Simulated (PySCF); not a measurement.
## Run report: C3H5Cl (charge +1), single-point calculation

System: C3H5Cl, charge +1, multiplicity 2.
Method: HF/3-21G, UHF (PySCF 2.14.0).

The geometry is that of the parent species in another charge or spin state. The geometry comes from this level: PBE0-D4/def2-TZVP.

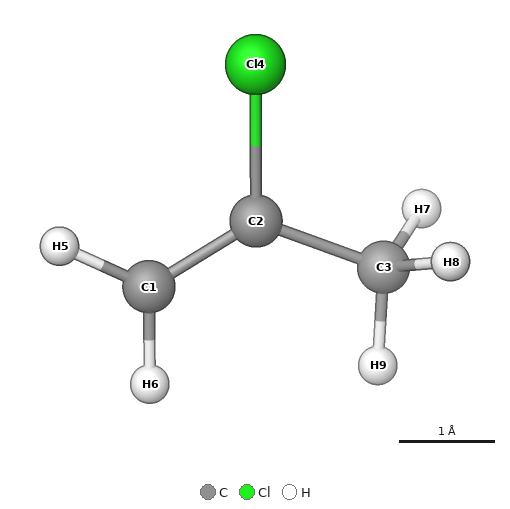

The structure as given in the input (ball-and-stick view, seen at a tilt; atoms are numbered from 1 in the order of the input). Bond lengths as drawn: C–C 1.32 to 1.49 Å, C–Cl 1.74 Å and C–H 1.08 to 1.09 Å.

### Input (calc.py)
```python
from pyscf import gto, scf

mol = gto.Mole()
mol.atom = '''
C       -0.231310       1.302260      -0.474160
C       -0.190530      -0.019610      -0.427330
C        0.323140      -0.847030       0.695450
Cl      -0.777200      -0.951810      -1.773520
H       -0.621600       1.834610      -1.330690
H        0.135450       1.878140       0.367040
H       -0.459760      -1.507750       1.076110
H        1.148070      -1.480680       0.360190
H        0.673750      -0.208140       1.506920
'''
mol.max_memory = 1860
mol.spin = 1
mol.charge = 1
mol.verbose = 3
mol.basis = '3-21g'
mol.build()

mf = scf.UHF(mol)
mf.conv_tol = 1e-10
mf.kernel()
if not mf.converged:
    mf = mf.newton().run(mf.mo_coeff, mf.mo_occ)

e_final = mf.e_tot
print('E(%s) = %.9f' % ('HF', e_final))
```

Launch command:
```bash
OMP_NUM_THREADS=1 python calc.py
```

### The program's output
```
WARN: HOMO -0.242365339287386 >= LUMO -0.242365339287386

converged SCF energy = -572.812994117152  <S^2> = 0.75594134  2S+1 = 2.0059325
E(HF) = -572.812994117
```

### Results in brief

| quantity | value |
| --- | --- |
| outcome | converged |
| total energy | −572.812994 hartree |
| basis functions | 50 |
| ⟨S²⟩ | 0.756 |
| hardware | 1 thread of Arm Neoverse V2, 24 GiB of memory available, shared host |
| wall time | 0.68 s |
| peak memory | 0.11 GiB |

### Notes

Further notes kept with the run: dipole of an ion depends on the origin.
